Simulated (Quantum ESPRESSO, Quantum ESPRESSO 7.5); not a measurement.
# 1T-SnSSe, 1 layer, stepped through the field along the normal

Aim: how the results for 1T-SnSSe, 1 layer change with the field along the normal.

Program: Quantum ESPRESSO 7.5. Level of theory: plane-wave DFT, PBE, PseudoDojo fully relativistic norm-conserving pseudopotentials (geometry by pw.x at PBE-D3(BJ), GBRV ultrasoft). Results are calculated unless marked as measured.

### Step 1. Set-up

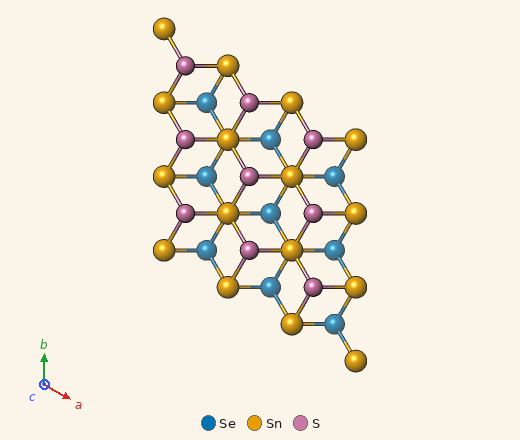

The starting structure, seen from above (selenium blue, tin orange, sulfur pink). 3×3×1 cells are drawn. Some periodic images of atoms are drawn too.

The cell holds 3 atoms: 1 Se, 1 Sn and 1 S. Its edges and angles: a = 3.785 Å, b = 3.785 Å, c = 19.048 Å, α = 90.0°, β = 90.0°, γ = 120.0°. It derives from SnSSe. Vacuum lies along c.

Set-up: Cell and atoms are relaxed without a field with a D3(BJ) correction and then held. Sawtooth field with dipole correction, 17 Å of vacuum in the starting cell, Fermi-Dirac smearing of 0.002 Ry; bands along a path at each field. Spin-orbit coupling with fully relativistic files.

Members -0.1, 0.2 and -0.2 took the same steps and show in the table alone.

This sheet is a model structure: its symmetry is held, and its stability is not tested here.

### Step 2. Relaxing cell and ions of the reference

What the set-up leaves free in this member is relaxed.

File ref.relax.in:

```
&control
  prefix = 'ref.relax'
  outdir = './out'
  pseudo_dir = './pseudo'
  nstep = 80
  forc_conv_thr = 0.0004
  calculation = 'vc-relax'
  etot_conv_thr = 1e-06
/
&system
  ibrav = 0
  nat = 3
  ntyp = 3
  ecutwfc = 50
  ecutrho = 250
  vdw_corr = 'grimme-d3'
  dftd3_version = 4
  occupations = 'smearing'
  smearing = 'fd'
  degauss = 0.004
/
&electrons
  conv_thr = 1e-09
  mixing_beta = 0.4
  electron_maxstep = 120
  mixing_mode = 'plain'
/
&ions
/
&cell
  cell_dofree = '2Dxy'
  press_conv_thr = 0.3
/
ATOMIC_SPECIES
  Se  78.9710  se_pbe_v1.uspp.F.UPF
  Sn  118.7100  sn_pbe_v1.4.uspp.F.UPF
  S   32.0600  s_pbe_v1.4.uspp.F.UPF
CELL_PARAMETERS angstrom
  3.78500000000000 0.00000000000000 0.00000000000000
  -1.89250000000000 3.27790615332410 0.00000000000000
  0.00000000000000 0.00000000000000 19.04787102000359
ATOMIC_POSITIONS crystal
  Se  0.666666666700 0.333333333300 0.446244096838
  Sn  0.000000000000 0.000000000000 0.506799096805
  S   0.333333333300 0.666666666700 0.553755903162
K_POINTS automatic
  12 12 1 0 0 0
```

Run with:

```
> OMP_NUM_THREADS=1 mpirun -n 4 pw.x -nk 4 -in ref.relax.in > ref.relax.out
```

Log:

```text
Program PWSCF v.7.5 starts
[citation notice left out]

     Parallel version (MPI & OpenMP), running on       4 processor cores
     Number of MPI processes:                 4
     Threads/MPI process:                     1

     MPI processes distributed on     1 nodes
[...]
Current dimensions of program PWSCF are:
     Max number of different atomic species (ntypx) = 10
     Max number of k-points (npk) =  40000
     Max angular momentum in pseudopotentials (lmaxx) =  4
     Message from routine setup:
     using ibrav=0 with symmetry is DISCOURAGED, use correct ibrav instead

     K-points division:     npool     =       4
     Subspace diagonalization in iterative solution of the eigenvalue problem:
     a serial algorithm will be used

     G-vector sticks info
     --------------------
     sticks:   dense  smooth     PW     G-vecs:    dense   smooth      PW
     Sum         871     703    199               106159    76177   11997

     Using Slab Decomposition

     bravais-lattice index     =            0
     lattice parameter (alat)  =       7.1526  a.u.
     unit-cell volume          =    1594.7971 (a.u.)^3
     number of atoms/cell      =            3
     number of atomic types    =            3
     number of electrons       =        26.00
     number of Kohn-Sham states=           17
     kinetic-energy cutoff     =      50.0000  Ry
     charge density cutoff     =     250.0000  Ry
     scf convergence threshold =      1.0E-09
     mixing beta               =       0.4000
     number of iterations used =            8  plain     mixing
     energy convergence thresh.=      1.0E-06
     force convergence thresh. =      4.0E-04
     press convergence thresh. =      3.0E-01
     Exchange-correlation=  SLA  PW   PBX  PBC
                           (   1   4   3   4   0   0   0)
     nstep                     =           80

     celldm(1)=   7.152613  celldm(2)=   0.000000  celldm(3)=   0.000000
     celldm(4)=   0.000000  celldm(5)=   0.000000  celldm(6)=   0.000000

     crystal axes: (cart. coord. in units of alat)
               a(1) = (   1.000000   0.000000   0.000000 )
               a(2) = (  -0.500000   0.866025   0.000000 )
               a(3) = (   0.000000   0.000000   5.032463 )

     reciprocal axes: (cart. coord. in units 2 pi/alat)
               b(1) = (  1.000000  0.577350 -0.000000 )
               b(2) = (  0.000000  1.154701  0.000000 )
               b(3) = (  0.000000 -0.000000  0.198710 )

     PseudoPot. # 1 for Se read from file:
     ./pseudo/se_pbe_v1.uspp.F.UPF
     Pseudo is Ultrasoft + core correction, Zval =  6.0
     Generated by new atomic code, or converted to UPF format
     Using radial grid of  877 points,  6 beta functions with:
                l(1) =   0
                l(2) =   0
                l(3) =   1
                l(4) =   1
                l(5) =   2
                l(6) =   2
     Q(r) pseudized with  8 coefficients,  rinner =    1.300   1.300   1.300
                                                       1.300   1.300

     PseudoPot. # 2 for Sn read from file:
     ./pseudo/sn_pbe_v1.4.uspp.F.UPF
     Pseudo is Ultrasoft + core correction, Zval = 14.0
     Generated by new atomic code, or converted to UPF format
     Using radial grid of  891 points,  6 beta functions with:
                l(1) =   0
                l(2) =   0
                l(3) =   1
                l(4) =   1
                l(5) =   2
                l(6) =   2
     Q(r) pseudized with  8 coefficients,  rinner =    1.350   1.350   1.350
                                                       1.350   1.350

     PseudoPot. # 3 for S  read from file:
     ./pseudo/s_pbe_v1.4.uspp.F.UPF
     Pseudo is Ultrasoft + core correction, Zval =  6.0
     Generated by new atomic code, or converted to UPF format
     Using radial grid of  907 points,  6 beta functions with:
                l(1) =   0
                l(2) =   0
                l(3) =   1
                l(4) =   1
                l(5) =   2
                l(6) =   2
     Q(r) pseudized with  8 coefficients,  rinner =    1.300   1.300   1.300
                                                       1.300   1.300

     atomic species   valence    mass     pseudopotential
     Se                6.00    78.97100     Se( 1.00)
     Sn               14.00   118.71000     Sn( 1.00)
     S                 6.00    32.06000     S ( 1.00)

      6 Sym. Ops. (no inversion) found

   Cartesian axes

     site n.     atom                  positions (alat units)
         1        Se     tau(   1) = (   0.5000000   0.2886751   2.2457067  )
         2        Sn     tau(   2) = (   0.0000000   0.0000000   2.5504475  )
         3        S      tau(   3) = (  -0.0000000   0.5773503   2.7867559  )

     --------------------------------------------
     DFT-D3 Dispersion Correction (3-body terms):
     --------------------------------------------
       Reference C6 values for interpolation:

         atom   Coordination number   C6
         S          0.000           268.01
         S          0.995           261.99
         S          1.990           251.62
         Se         0.000           427.35
         Se         0.990           427.57
         Se         1.981           421.05
         Sn         0.000          1255.14
         Sn         0.951          1084.09
         Sn         1.950          1010.83
         Sn         2.926           818.29
         Sn         3.912           672.20

       Values used:

         atom   Coordination number  R0_AB[au]  C6      C8
         Se         4.025            3.332    421.05  29958.36
         Sn         6.840            3.957    672.20  84369.06
         S          3.932            3.128    251.62  12327.25

         Molecular C6 ( Ry / a.u.^6 ) =      3878.57

     number of k points=    19  Fermi-Dirac smearing, width (Ry)=  0.0040
                       cart. coord. in units 2pi/alat
        k(    1) = (   0.0000000   0.0000000   0.0000000), wk =   0.0138889
        k(    2) = (   0.0000000   0.0962250   0.0000000), wk =   0.0833333
        k(    3) = (   0.0000000   0.1924501   0.0000000), wk =   0.0833333
        k(    4) = (   0.0000000   0.2886751   0.0000000), wk =   0.0833333
        k(    5) = (   0.0000000   0.3849002   0.0000000), wk =   0.0833333
        k(    6) = (   0.0000000   0.4811252   0.0000000), wk =   0.0833333
        k(    7) = (   0.0000000  -0.5773503   0.0000000), wk =   0.0416667
        k(    8) = (   0.0833333   0.1443376   0.0000000), wk =   0.0833333
        k(    9) = (   0.0833333   0.2405626   0.0000000), wk =   0.1666667
[...]
c_bands:  1 eigenvalues not converged
     ethr =  1.00E-06,  avg # of iterations = 17.9

     negative rho (up, down):  4.115E-04 0.000E+00

     total cpu time spent up to now is       73.4 secs

     total energy              =    -227.02403512 Ry
     estimated scf accuracy    <       0.00244936 Ry

[...]
iteration # 10     ecut=    50.00 Ry     beta= 0.40
[...]
negative rho (up, down):  3.826E-04 0.000E+00

[...]
End of self-consistent calculation

[...]
the Fermi energy is    -1.9545 ev

!    total energy              =    -227.02451830 Ry
     estimated scf accuracy    <          4.2E-11 Ry
     smearing contrib. (-TS)   =      -0.00000013 Ry
     internal energy E=F+TS    =    -227.02451818 Ry

     The total energy is F=E-TS. E is the sum of the following terms:
     one-electron contribution =    -783.73171975 Ry
     hartree contribution      =     398.14438005 Ry
     xc contribution           =     -81.34884963 Ry
     ewald contribution        =     239.96356466 Ry
     DFT-D3 Dispersion         =      -0.05189351 Ry

     convergence has been achieved in  10 iterations

     negative rho (up, down):  3.826E-04 0.000E+00

     Forces acting on atoms (cartesian axes, Ry/au):

     atom    1 type  1   force =     0.00000000    0.00000000   -0.07733322
     atom    2 type  2   force =     0.00000000    0.00000000   -0.01386912
     atom    3 type  3   force =     0.00000000    0.00000000    0.09120233

     Total force =     0.120377     Total SCF correction =     0.000016

     Computing stress (Cartesian axis) and pressure

     negative rho (up, down):  3.826E-04 0.000E+00
          total   stress  (Ry/bohr**3)                   (kbar)     P=       19.53
   0.00009143  -0.00000000   0.00000000           13.45       -0.00        0.00
  -0.00000000   0.00009143   0.00000000           -0.00       13.45        0.00
   0.00000000   0.00000000   0.00021537            0.00        0.00       31.68

     Energy error            =      5.5E-02 Ry
     Gradient error          =      9.1E-02 Ry/Bohr
     Cell gradient error     =      1.3E+01 kbar

     number of scf cycles    =   3
     number of bfgs steps    =   2

     enthalpy           old  =    -226.9691244393 Ry
     enthalpy           new  =    -227.0245183041 Ry

     CASE: enthalpy          _new < enthalpy          _old

     new trust radius        =       0.3198894882 bohr
     new conv_thr            =       0.0000000010 Ry

     new unit-cell volume =   1727.15237 a.u.^3 (   255.93758 Ang^3 )
     density =      1.49057 g/cm^3

CELL_PARAMETERS (angstrom)
   3.938932051  -0.000000000   0.000000000
  -1.969466025   3.411215220   0.000000000
   0.000000000   0.000000000  19.047871020

ATOMIC_POSITIONS (crystal)
Se               0.6666666667        0.3333333333        0.4271449875
Sn               0.0000000000        0.0000000000        0.5053155630
S                0.3333333333        0.6666666667        0.5743385463

[...]
NEW-OLD atomic charge density approx. for the potential
     New effective cutoffs (rho, wfc):  249.66   49.89

     negative rho (up, down):  5.185E-04 0.000E+00

     total cpu time spent up to now is       98.2 secs

     per-process dynamical memory:    99.5 Mb

[...]
!    total energy              =    -227.05667047 Ry
[...]
Total force =     0.033214     Total SCF correction =     0.000065
[...]
number of bfgs steps    =   3
[...]
new trust radius        =       0.0907284936 bohr
[...]
!    total energy              =    -227.05956154 Ry
[...]
Total force =     0.012757     Total SCF correction =     0.000034
[...]
number of bfgs steps    =   4
[...]
new trust radius        =       0.0742629282 bohr
[...]
!    total energy              =    -227.06202091 Ry
[...]
Total force =     0.002775     Total SCF correction =     0.000046
[...]
number of bfgs steps    =   5
[...]
new trust radius        =       0.0816892210 bohr
[...]
!    total energy              =    -227.06547760 Ry
[...]
Total force =     0.014212     Total SCF correction =     0.000043
[...]
number of bfgs steps    =   6
[...]
new trust radius        =       0.1225338315 bohr
[...]
!    total energy              =    -227.06943425 Ry
[...]
Total force =     0.021323     Total SCF correction =     0.000017
[...]
number of bfgs steps    =   7
[...]
new trust radius        =       0.1838007473 bohr
[...]
!    total energy              =    -227.07308036 Ry
[...]
Total force =     0.017891     Total SCF correction =     0.000041
[...]
number of bfgs steps    =   8
[...]
new trust radius        =       0.0347700863 bohr
[...]
!    total energy              =    -227.07383004 Ry
[...]
Total force =     0.005810     Total SCF correction =     0.000021
[...]
number of bfgs steps    =   9
[...]
new trust radius        =       0.0219513252 bohr
[...]
Self-consistent Calculation

     iteration #  1     ecut=    50.00 Ry     beta= 0.40
     Davidson diagonalization with overlap
     ethr =  1.00E-06,  avg # of iterations =  6.1

     Threshold (ethr) on eigenvalues was too large:
     Diagonalizing with lowered threshold

     Davidson diagonalization with overlap
     ethr =  7.81E-08,  avg # of iterations =  2.8

     negative rho (up, down):  2.576E-04 0.000E+00

     total cpu time spent up to now is      297.2 secs

     total energy              =    -227.07391336 Ry
     estimated scf accuracy    <       0.00001985 Ry

[...]
iteration #  8     ecut=    50.00 Ry     beta= 0.40
[...]
negative rho (up, down):  2.590E-04 0.000E+00

[...]
End of self-consistent calculation

          k = 0.0000 0.0000 0.0000 (  9417 PWs)   bands (ev):

   -23.2797 -23.2797 -23.2380 -23.2212 -23.2212 -15.7818 -14.2656  -7.6241
    -3.3591  -2.9815  -2.9815  -2.0150  -2.0150  -0.2740   1.3247   2.8157
     2.8157

          k =-0.0000 0.0978 0.0000 (  9440 PWs)   bands (ev):

   -23.2829 -23.2763 -23.2358 -23.2237 -23.2212 -15.7092 -14.2126  -7.6348
    -3.4879  -3.3169  -3.1326  -2.4837  -2.0341   0.0639   1.7581   2.6359
     2.9818

          k =-0.0000 0.1956 0.0000 (  9486 PWs)   bands (ev):

   -23.2925 -23.2673 -23.2324 -23.2268 -23.2208 -15.4960 -14.0654  -7.7103
    -4.4608  -3.4846  -3.3865  -3.1636  -2.1126   0.3208   2.0380   3.0789
     3.3675

          k =-0.0000 0.2934 0.0000 (  9494 PWs)   bands (ev):

   -23.3072 -23.2570 -23.2397 -23.2178 -23.2166 -15.1584 -13.8624  -7.9702
    -5.3745  -4.0774  -3.8804  -3.0674  -2.2417  -0.0531   2.2265   3.5685
     3.7244

          k =-0.0000 0.3911 0.0000 (  9532 PWs)   bands (ev):

   -23.3231 -23.2509 -23.2470 -23.2105 -23.2059 -14.7345 -13.6737  -8.4572
    -6.0529  -4.4636  -4.2171  -2.9628  -2.3753  -0.5974   2.2823   3.4893
     3.8946

          k =-0.0000 0.4889 0.0000 (  9542 PWs)   bands (ev):

   -23.3349 -23.2518 -23.2490 -23.2028 -23.1976 -14.3074 -13.5917  -8.9433
    -6.5058  -4.5312  -4.4378  -2.9310  -2.4718  -0.9959   2.2110   3.3980
     3.9269

[...]
the Fermi energy is    -1.5545 ev

!    total energy              =    -227.07391514 Ry
     estimated scf accuracy    <          3.8E-11 Ry
     smearing contrib. (-TS)   =      -0.00000168
[key lines of the parts left out:]
convergence has been achieved in   8 iterations
```

Wall time 6.2 min (4 MPI ranks of Arm Neoverse V1, shared host); peak memory 0.83 GiB; 25 min of CPU time.

Step by step:

| step | energy less that of the first step (eV) | largest force (eV/Å) | volume (Å³) |
| --- | --- | --- | --- |
| 1 | 0.0000 | 5.1913 | 236.32 |
| 2 | -1.2393 | 3.6654 | 243.91 |
| 3 | -1.9930 | 2.3449 | 250.02 |
| 4 | -2.4304 | 0.6466 | 255.94 |
| 5 | -2.4698 | 0.2339 | 255.80 |
| 6 | -2.5032 | 0.0515 | 253.57 |
| 7 | -2.5503 | 0.2911 | 248.58 |
| 8 | -2.6041 | 0.4244 | 241.20 |
| 9 | -2.6537 | 0.3361 | 230.34 |
| 10 | -2.6639 | 0.1158 | 228.31 |
| 11 | -2.6651 | 0.0196 | 228.84 |
| 12 | -2.6651 | 0.0086 | 228.90 |
| 13 | -2.6529 | 0.0087 | 228.90 |

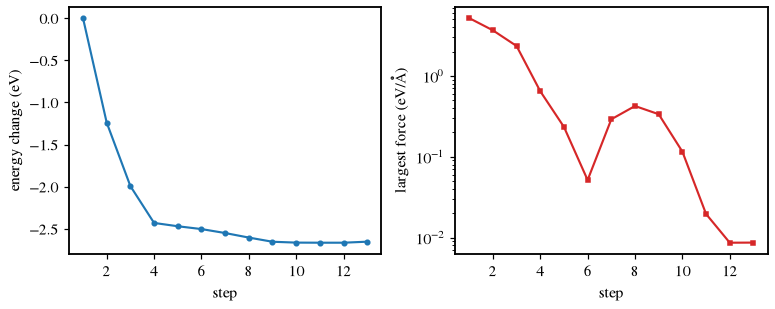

Energy and largest force along the relaxation.

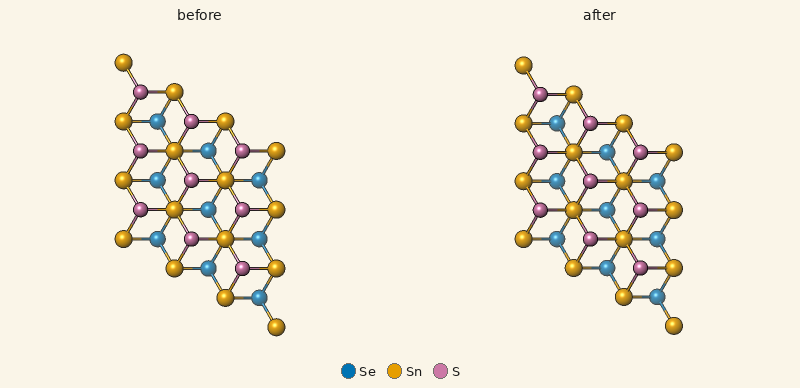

Before and after, at one scale.

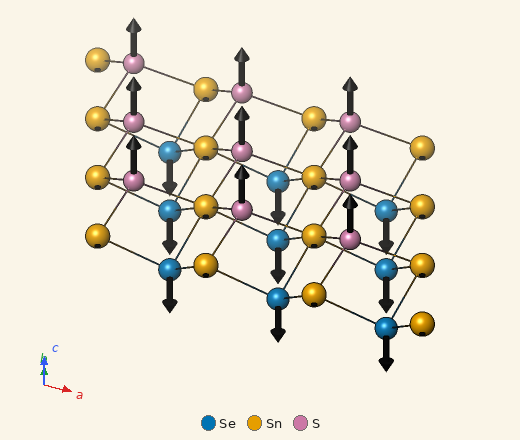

Displacements in the relaxation, exaggerated, measured against the changing cell; the longest in the cell stands for 0.54 Å. 3×3×1 cells are drawn. Some periodic images of atoms are drawn too.

| cell as run | before | after | change |
| --- | --- | --- | --- |
| a (Å) | 3.785 | 3.725 | -1.6 % |
| b (Å) | 3.785 | 3.725 | -1.6 % |

The atoms that moved most (Å, along periodic axes as changes of fractional coordinates times the final cell, across vacuum about the mean position):

| atom | dx | dy | dz | length |
| --- | --- | --- | --- | --- |
| S3 | 0.000 | 0.000 | 0.542 | 0.542 |
| Se1 | 0.000 | 0.000 | -0.508 | 0.508 |
| Sn2 | 0.000 | 0.000 | -0.034 | 0.034 |

The relaxed structure:

```xyz
3
Lattice="3.7250 0.0000 0.0000 -1.8625 3.2260 0.0000 0.0000 0.0000 19.0479" Properties=species:S:1:pos:R:3
Se    1.8625    1.0753    7.9921
Sn    0.0000    0.0000    9.6198
S     0.0000    2.1507   11.0895
```

 The last row is no step: it is a fresh SCF in the final cell with a new plane-wave basis, +12 meV from the row before, a sign that the cell is biased by the basis (Pulay stress).

Numbers from this step:

| Item | Value |
| --- | --- |
| free energy | -3089.4858 eV |
| Fermi energy | -1.557 eV |

(Continued in part 2 of 4.)

[Logs are printed without paths, hosts, clocks, repeated set-up lines and the standing remarks that a program may print on its own settings, such as how far it seeks lower states.]

[Hosts, paths, dates, database ids (printed as entryN), source tags and the programs' standing remarks are cut or masked in the printed files.]

[Maps of the electrostatic potential energy from the unnamed code leave out the sawtooth potential of an applied field or a dipole correction, so their vacuum need not be flat; planar profiles and work functions include it.]
